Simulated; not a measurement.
# HfB2/SiC/Mg: conductance for both polarities, part 2 of 7

Wanted: the change of resistance of HfB2/SiC/Mg with the barrier's polarity. The lower electrode is HfB2 AlB2(0001), the upper one Mg hcp(0001); the barrier is SiC zinc blende(111) (whole bilayers). In the first transport cell, after relaxation, the nearest pair of electrode and barrier is Hf–C at 2.19 Å, along the normal, at the lower face and Mg–Si at 3.02 Å, at a slant, at the upper one. All share a net of side 3.15 Å, which strains the lower electrode by +0.0 %, the upper one by -1.2 % and the barrier by +1.7 %, against typed lattice constants near PBE's. The first steps treat the bulk electrodes alone.

PBE DFT, plane waves, PAW files (the session's first sound run).

So far: Starting point; The strained electrode, 3 atoms, electrode HfB2 AlB2(0001); Layer spacing of the electrode, 2 atoms, electrode Mg hcp(0001).

## 4. Relaxation, box 41.6 Å, polarity C face on the lower electrode

System of this step: HfB2/SiC/Mg. The cell holds 18 atoms: 4 B, 2 Hf, 4 C, 4 Si and 4 Mg. Its edges and angles: a = 3.150 Å, b = 3.150 Å, c = 41.585 Å, α = 90.0°, β = 90.0°, γ = 120.0°. Vacuum lies along c.

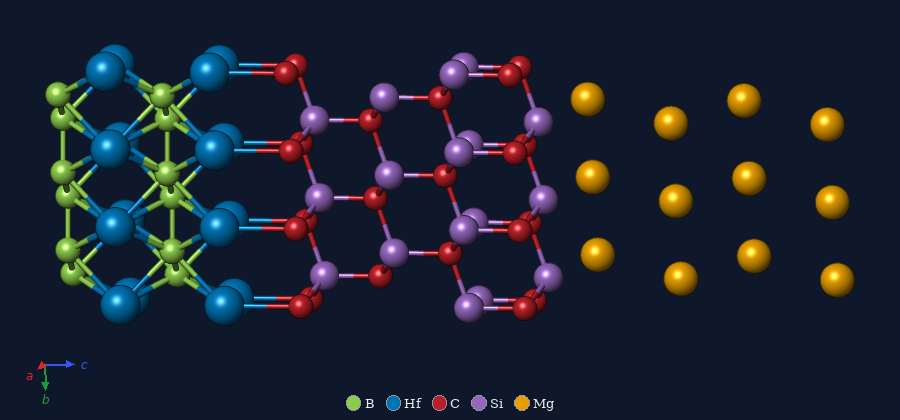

The cell of this step (boron green, hafnium blue, carbon red, silicon purple, magnesium orange). 1×3×1 cells are drawn. Some periodic images of atoms are drawn too.

Tunnelling depends exponentially on distance, so the interfaces are relaxed first. A short slab in vacuum serves: only the barrier and the layers next to it are taken over, and later cells can add or drop layers in the barrier's middle. The dipole correction removes the field that unlike faces would set up across the vacuum.

input.yaml

```yaml
crystal:
  lattice:
    - [3.15, 0.0, 0.0]
    - [-1.575, 2.7279800219, 0.0]
    - [0.0, 0.0, 41.5845759496]
  atoms:
    - { symbol: B, position: [0.33333333, 0.66666667, 0.1923790208] }
    - { symbol: B, position: [0.66666667, 0.33333333, 0.1923790208] }
    - { symbol: Hf, position: [0.0, 0.0, 0.2343416947] }
    - { symbol: B, position: [0.33333333, 0.66666667, 0.2763043686] }
    - { symbol: B, position: [0.66666667, 0.33333333, 0.2763043686] }
    - { symbol: Hf, position: [0.0, 0.0, 0.3182670425] }
    - { symbol: C, position: [0.0, 0.0, 0.3798283291] }
    - { symbol: Si, position: [0.33333333, 0.66666667, 0.3948493741] }
    - { symbol: C, position: [0.33333333, 0.66666667, 0.439912509] }
    - { symbol: Si, position: [0.66666667, 0.33333333, 0.454933554] }
    - { symbol: C, position: [0.66666667, 0.33333333, 0.499996689] }
    - { symbol: Si, position: [0.0, 0.0, 0.5150177339] }
    - { symbol: C, position: [0.0, 0.0, 0.5600808689] }
    - { symbol: Si, position: [0.33333333, 0.66666667, 0.5751019139] }
    - { symbol: Mg, position: [0.66666667, 0.33333333, 0.6187689323] }
    - { symbol: Mg, position: [0.33333333, 0.66666667, 0.6817196146] }
    - { symbol: Mg, position: [0.66666667, 0.33333333, 0.7446702969] }
    - { symbol: Mg, position: [0.33333333, 0.66666667, 0.8076209792] }
kpoints:
  mp_grid: { grid: [8, 8, 1] }
scf:
  occupations: { method: fermi_dirac, width: 0.1 }
  max_iter: 150
hamiltonian:
  xc: pbe
efield:
  axis: 3
  dipole_correction: true
relax:
  f_tol: 0.04
  max_steps: 90
output:
  forces: true
```

Run with:

```bash
dft run input.yaml --threads 4 --pin off --max-ram 10240MiB --backend cpu --events-out ev --progress --plain --runs-dir out
```

Numbers of over 12 decimals in the logs are rounded to 6 here.

Log:

```text
[...]
Crystal: 18 atoms, lattice volume = 357.342 Å³
Basis set: ecut = 420 eV, 6919 PW (Γ), exchange–correlation on 48×48×576 points (8 copies of the dense FFT grid, shifted against one another)
Bands: 86, of which v1, the nominal top of the filled ones, is band 68 counted from 1 (67 counted from 0)
Symmetry: 6 space group operations
[...]
k-points: 10 of 64 (time reversal used)
[...]
SCF iter   1: F=—  HF=-43310.683936 eV  |F-HF|=—  |Δ(HF+E_count)|=         —  Δρ=8.65e-3  dr2=3.40e1  ethr=1.77e-3  p=0.090 e·Å  D=4.57e-2 V/Å  ΔV_dip=-1.90 eV  dr2_dipole=2.72e1  V_vac-E_F(+/−)=3.89/5.78 eV  ⟨swp⟩=13.7  Hψ=5186  notcnv=0  defer=25
efield: sawtooth ramp at fractional position 0.9500 (placed from the atoms, in the widest stretch of the axis that holds none; the zero of the levels goes with the place), width 0.1000; the density the first Hamiltonian is built on has a dipole p = 0.090 e·Å; the dipole correction subtracts the counter field D = 4.57e-2 V/Å, which shifts the + side's vacuum level by -1.90 eV against the − side's; the planar-averaged density in the ramp window peaks in size at 1.1e-4 e/Å³
[...]
SCF iter   2: F=—  HF=-43310.657325 eV  |F-HF|=—  |Δ(HF+E_count)|=   2.66e-2  Δρ=1.18e-2  dr2=4.44e1  ethr=1.77e-3  p=0.152 e·Å  D=7.69e-2 V/Å  ΔV_dip=-3.20 eV  dr2_dipole=5.01e1  V_vac-E_F(+/−)=3.51/6.71 eV  ⟨swp⟩=3.7  Hψ=1241  notcnv=0  defer=41
[...]
SCF iter   8: F=-43310.273238 eV  HF=-43310.273246 eV  |F-HF|=7.63e-6  |Δ(HF+E_count)|=   4.75e-7  Δρ=1.45e-5  dr2=5.60e-6  ethr=2.94e-8  p=0.115 e·Å  D=5.80e-2 V/Å  ΔV_dip=-2.41 eV  dr2_dipole=3.03e-6  V_vac-E_F(+/−)=3.82/6.24 eV  ⟨swp⟩=4.4  Hψ=2685  notcnv=0
WARN: efield: at this solve's end the planar-averaged density reaches 1.55e-5 e/Å³ inside the ramp window [0.9260, 0.0740] (bound 1e-5 e/Å³); the window's nearer edge stands 4.92 Å from this solve's nearest atom along the axis. Its work functions, free energy, forces, stress, dipole, levels and responses can be off, and this figure does not tell by how much. A short vacuum, a low `basis.ecutwfc` or `basis.ecutrho_ratio` and negative occupations (`scf.occupations.method`) can put density there. See the manual's quickstart, § The vacuum guard
SCF 1 converged in 8 iterations: F = -43310.273238 eV  dr2 = 5.60e-6
[...]
relax step   1: F+E_penalty+E_count = -43310.27323804 eV  Δ(F+E_penalty+E_count) = +0.000e0 eV  max|allowed force component| = 2.394e0 eV/Å  Δτ_max = 0.0000 Å  (8 SCF iters, dr2 threshold 4.00e-5 eV, accepted)
[...]
SCF iter   1: F=—  HF=-43311.464870 eV  |F-HF|=—  |Δ(HF+E_count)|=         —  Δρ=1.41e-2  dr2=3.13e0  ethr=2.26e-3  p=0.115 e·Å  D=5.80e-2 V/Å  ΔV_dip=-2.41 eV  dr2_dipole=1.59e0  V_vac-E_F(+/−)=3.79/6.21 eV  ⟨swp⟩=1.0  Hψ=3475  notcnv=0  defer=42
efield: sawtooth ramp at fractional position 0.9500 (handed on by an earlier solve), width 0.1000; the density the first Hamiltonian is built on has a dipole p = 0.115 e·Å; the dipole correction subtracts the counter field D = 5.80e-2 V/Å, which shifts the + side's vacuum level by -2.41 eV against the − side's; the planar-averaged density in the ramp window peaks in size at 1.5e-5 e/Å³
[...]
SCF iter   2: F=—  HF=-43311.344154 eV  |F-HF|=—  |Δ(HF+E_count)|=   1.21e-1  Δρ=8.73e-3  dr2=6.98e-1  ethr=2.26e-3  p=0.107 e·Å  D=5.41e-2 V/Å  ΔV_dip=-2.25 eV  dr2_dipole=1.07e-1  V_vac-E_F(+/−)=3.81/6.06 eV  ⟨swp⟩=3.1  Hψ=1472  notcnv=0  defer=41
[...]
SCF iter   7: F=-43311.183238 eV  HF=-43311.183265 eV  |F-HF|=2.66e-5  |Δ(HF+E_count)|=   1.10e-5  Δρ=5.19e-5  dr2=2.94e-5  ethr=7.35e-8  p=0.106 e·Å  D=5.35e-2 V/Å  ΔV_dip=-2.22 eV  dr2_dipole=3.88e-8  V_vac-E_F(+/−)=3.82/6.04 eV  ⟨swp⟩=4.1  Hψ=3582  notcnv=0
[...]
SCF 2 converged in 7 iterations: F = -43311.183238 eV  dr2 = 2.94e-5
relax step   2: F+E_penalty+E_count = -43311.18323815 eV  Δ(F+E_penalty+E_count) = -9.100e-1 eV  max|allowed force component| = 9.024e-1 eV/Å  Δτ_max = 0.1945 Å  (7 SCF iters, dr2 threshold 1.00e-4 eV, accepted)
[...]
SCF iter   7: F=-43311.457364 eV  HF=-43311.457378 eV  |F-HF|=1.35e-5  |Δ(HF+E_count)|=   1.67e-5  Δρ=8.71e-5  dr2=2.77e-5  ethr=3.74e-8  p=0.106 e·Å  D=5.36e-2 V/Å  ΔV_dip=-2.23 eV  dr2_dipole=1.08e-5  V_vac-E_F(+/−)=3.80/6.02 eV  ⟨swp⟩=4.1  Hψ=3865  notcnv=0
[...]
SCF 3 converged in 7 iterations: F = -43311.457364 eV  dr2 = 2.77e-5
[...]
relax step   3: F+E_penalty+E_count = -43311.45736429 eV  Δ(F+E_penalty+E_count) = -2.741e-1 eV  max|allowed force component| = 5.246e-1 eV/Å  Δτ_max = 0.1936 Å  (7 SCF iters, dr2 threshold 5.09e-5 eV, accepted)
[...]
relax step   4: F+E_penalty+E_count = -43311.49119013 eV  Δ(F+E_penalty+E_count) = -3.383e-2 eV  max|allowed force component| = 1.115e-1 eV/Å  Δτ_max = 0.1945 Å  (7 SCF iters, dr2 threshold 3.91e-5 eV, accepted)
SCF iter   1: F=—  HF=-43311.494234 eV  |F-HF|=—  |Δ(HF+E_count)|=         —  Δρ=9.42e-4  dr2=2.03e-2  ethr=8.55e-5  p=0.107 e·Å  D=5.42e-2 V/Å  ΔV_dip=-2.26 eV  dr2_dipole=1.69e-3  V_vac-E_F(+/−)=3.76/6.02 eV  ⟨swp⟩=3.2  Hψ=1597  notcnv=0  defer=48
[...]
SCF iter   8: F=-43311.492580 eV  HF=-43311.492580 eV  |F-HF|=3.77e-8  |Δ(HF+E_count)|=   1.34e-8  Δρ=1.82e-6  dr2=4.57e-8  ethr=7.35e-11  p=0.107 e·Å  D=5.43e-2 V/Å  ΔV_dip=-2.26 eV  dr2_dipole=3.23e-8  V_vac-E_F(+/−)=3.76/6.02 eV  ⟨swp⟩=5.2  Hψ=3164  notcnv=0
[...]
SCF 5 converged in 8 iterations: F = -43311.492580 eV  dr2 = 4.57e-8
relax step   5: F+E_penalty+E_count = -43311.49258036 eV  Δ(F+E_penalty+E_count) = -1.390e-3 eV  max|allowed force component| = 2.829e-2 eV/Å  Δτ_max = 0.0148 Å  (8 SCF iters, accepted)
SCF converged after 8 iterations
Free energy (F): -43311.492580 eV
[...]
Internal energy: -43311.331568 eV  (E = F + TS)
E sigma→0 (E₀):  -43311.412074 eV
Entropy (-TS):   -0.161012 eV (-8.945 meV/atom)
Fermi energy:    5.472829 eV
Dipole field:    D = 0.054476 V/Å  (p = 0.107578 e·Å, saw-weighted, corrected)
Work function:   Φ+ = 3.7569 eV   Φ− = 6.0228 eV
Levels:          The Fermi level and band energies are counted from a zero that moves with the ramp; work functions are not
Vacuum region:   at the solve's end the planar-averaged density reaches 3.04e-5 e/Å³ inside the ramp window [0.9260, 0.0740] (bound 1e-5 e/Å³)
[...]
--- Forces (eV/Å), atoms counted from 1 ---
  atom   1  B      0.00000000     0.00000000    -0.00018383
  atom   2  B      0.00000000    -0.00000000     0.00911465
  atom   3  Hf    -0.00000000    -0.00000000    -0.01427049
  atom   4  B      0.00000000     0.00000000     0.00695886
  atom   5  B      0.00000000    -0.00000000    -0.00543039
  atom   6  Hf     0.00000000     0.00000000    -0.00122623
  atom   7  C      0.00000000     0.00000000     0.01727142
  atom   8  Si     0.00000000    -0.00000000    -0.02829337
  atom   9  C      0.00000000     0.00000000     0.00068614
  atom  10  Si     0.00000000    -0.00000000    -0.00512734
  atom  11  C      0.00000000     0.00000000    -0.00735719
  atom  12  Si     0.00000000    -0.00000000     0.00938080
  atom  13  C     -0.00000000     0.00000000    -0.00447937
  atom  14  Si     0.00000000    -0.00000000     0.02146824
  atom  15  Mg    -0.00000000     0.00000000    -0.00156850
  atom  16  Mg     0.00000000    -0.00000000     0.00156822
  atom  17  Mg     0.00000000     0.00000000     0.00134910
  atom  18  Mg     0.00000000    -0.00000000     0.00011798
  max |Σ_I F_I| component: 2.13e-5 eV/Å
--- Relaxed structure (5 steps of the walk, 5 accepted, 0 SCFs on fresh bases) ---
  F+E_penalty+E_count = -43311.49258036 eV   max|allowed force component| = 2.829e-2 eV/Å
  atoms:
    - { symbol: B, position: [0.333333, 0.666667, 0.196637] }
    - { symbol: B, position: [0.666667, 0.333333, 0.196625] }
    - { symbol: Hf, position: [1.4775299806572124e-17, -1.7850898405995716e-17, 0.235701] }
    - { symbol: B, position: [0.333333, 0.666667, 0.278530] }
    - { symbol: B, position: [0.666667, 0.333333, 0.278553] }
[...]
- { symbol: C, position: [1.2629897551000524e-17, -2.2141702917138913e-17, 0.373582] }
    - { symbol: Si, position: [0.333333, 0.666667, 0.387311] }
    - { symbol: C, position: [0.333333, 0.666667, 0.433632] }
    - { symbol: Si, position: [0.666667, 0.333333, 0.448094] }
    - { symbol: C, position: [0.666667, 0.333333, 0.494176] }
    - { symbol: Si, position: [1.259118360932082e-17, -2.2219130800498323e-17, 0.508634] }
    - { symbol: C, position: [1.2871135201739947e-17, -2.165922761566007e-17, 0.554690] }
    - { symbol: Si, position: [0.333333, 0.666667, 0.569818] }
    - { symbol: Mg, position: [0.666667, 0.333333, 0.627691] }
    - { symbol: Mg, position: [0.333333, 0.666667, 0.690221] }
    - { symbol: Mg, position: [0.666667, 0.333333, 0.752209] }
    - { symbol: Mg, position: [0.333333, 0.666667, 0.815573] }
```

The job ended after 37 s (4 threads of Arm Neoverse V1, shared host; peak memory 1 GiB).

The steps of the relaxation:

| step | energy less that of the first step (eV) | largest force component (eV/Å) |
| --- | --- | --- |
| 1 | 0.0000 | 2.3939 |
| 2 | -0.9100 | 0.9024 |
| 3 | -1.1841 | 0.5246 |
| 4 | -1.2180 | 0.1115 |
| 5 | -1.2193 | 0.0283 |

The run keeps the 6 symmetry operations that it works with, so distortions that break them were not tested.

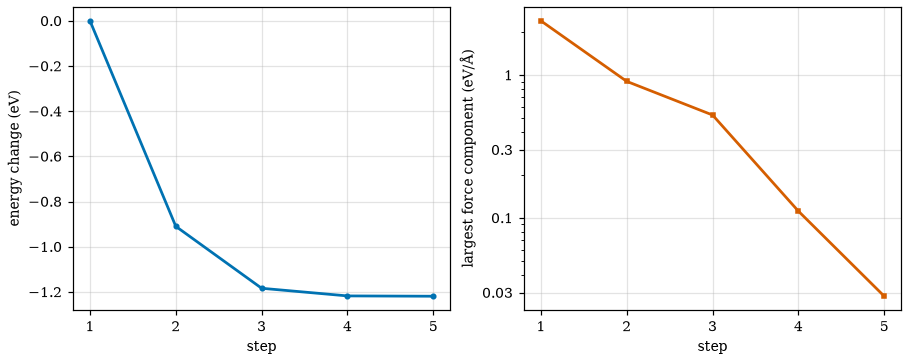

Energy and largest force along the relaxation.

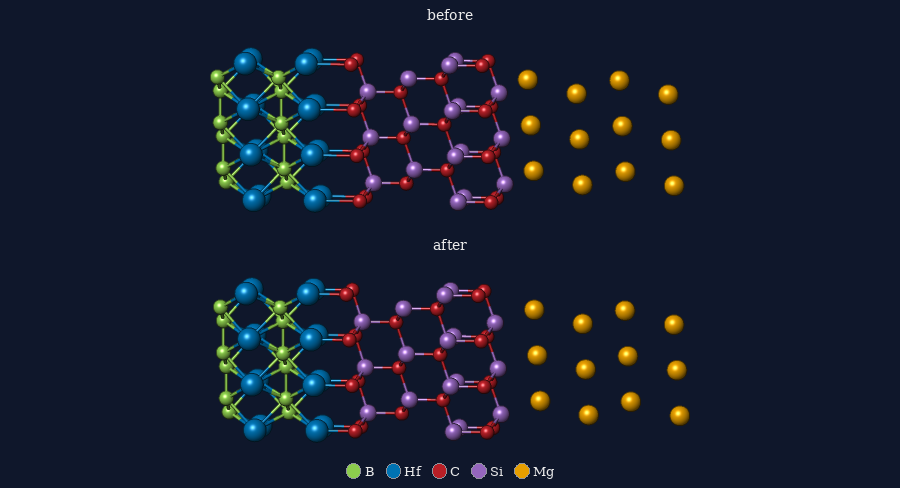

The structure before and after the relaxation, drawn at the same scale.

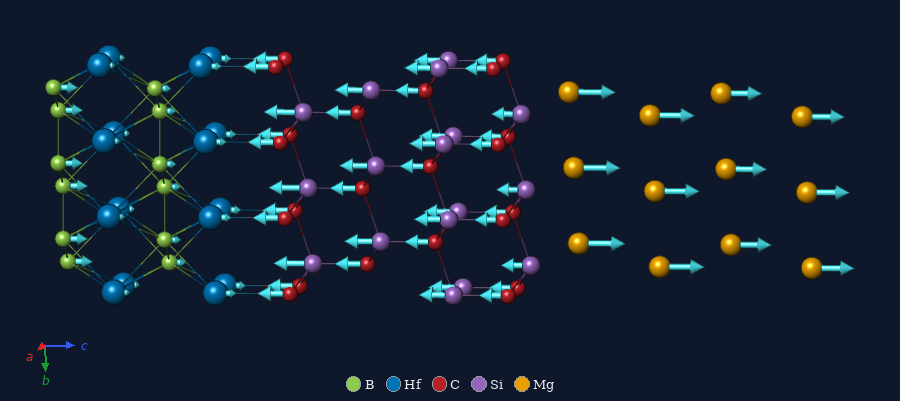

Displacements in the relaxation, exaggerated; the longest in the cell stands for 0.37 Å. 1×3×1 cells are drawn. Some periodic images of atoms are drawn too.

The atoms that moved most (Å):

| atom | dx | dy | dz | length |
| --- | --- | --- | --- | --- |
| Mg15 | 0.000 | 0.000 | 0.371 | 0.371 |
| Mg16 | 0.000 | 0.000 | 0.354 | 0.354 |
| Mg18 | 0.000 | 0.000 | 0.331 | 0.331 |
| Mg17 | 0.000 | 0.000 | 0.314 | 0.314 |
| Si8 | 0.000 | 0.000 | -0.313 | 0.313 |
| Si10 | 0.000 | 0.000 | -0.284 | 0.284 |
| Si12 | 0.000 | 0.000 | -0.265 | 0.265 |
| C9 | 0.000 | 0.000 | -0.261 | 0.261 |

Final coordinates:

```cif
data_structure
_symmetry_space_group_name_H-M 'P 1'
_symmetry_Int_Tables_number 1
_cell_length_a 3.1500
_cell_length_b 3.1500
_cell_length_c 41.5846
_cell_angle_alpha 90.000
_cell_angle_beta 90.000
_cell_angle_gamma 120.000
_cell_volume 357.34
loop_
_atom_site_label
_atom_site_type_symbol
_atom_site_fract_x
_atom_site_fract_y
_atom_site_fract_z
_atom_site_occupancy
B1 B 0.33333 0.66667 0.19664 1
B2 B 0.66667 0.33333 0.19662 1
Hf3 Hf 0.00000 0.00000 0.23570 1
B4 B 0.33333 0.66667 0.27853 1
B5 B 0.66667 0.33333 0.27855 1
Hf6 Hf 0.00000 0.00000 0.32080 1
C7 C 0.00000 0.00000 0.37358 1
Si8 Si 0.33333 0.66667 0.38731 1
C9 C 0.33333 0.66667 0.43363 1
Si10 Si 0.66667 0.33333 0.44809 1
C11 C 0.66667 0.33333 0.49418 1
Si12 Si 0.00000 0.00000 0.50863 1
C13 C 0.00000 0.00000 0.55469 1
Si14 Si 0.33333 0.66667 0.56982 1
Mg15 Mg 0.66667 0.33333 0.62769 1
Mg16 Mg 0.33333 0.66667 0.69022 1
Mg17 Mg 0.66667 0.33333 0.75221 1
Mg18 Mg 0.33333 0.66667 0.81557 1
```

Numbers from this step:

```yaml
free_energy: -43311.4926 eV
fermi_energy: 5.473 eV
```

The largest force component on a free atom ends at 0.028 eV/Å. At one or more of this run's solves the program warned of density in the dipole ramp over its bound, where dipole, forces and levels can be off.

(Continued in part 3 of 7.)

[Logs are printed without paths, hosts, clocks, repeated set-up lines and the standing remarks that a program may print on its own settings, such as how far it seeks lower states.]

[Hosts, paths, dates, database ids (printed as entryN), source tags and the programs' standing remarks are cut or masked in the printed files.]
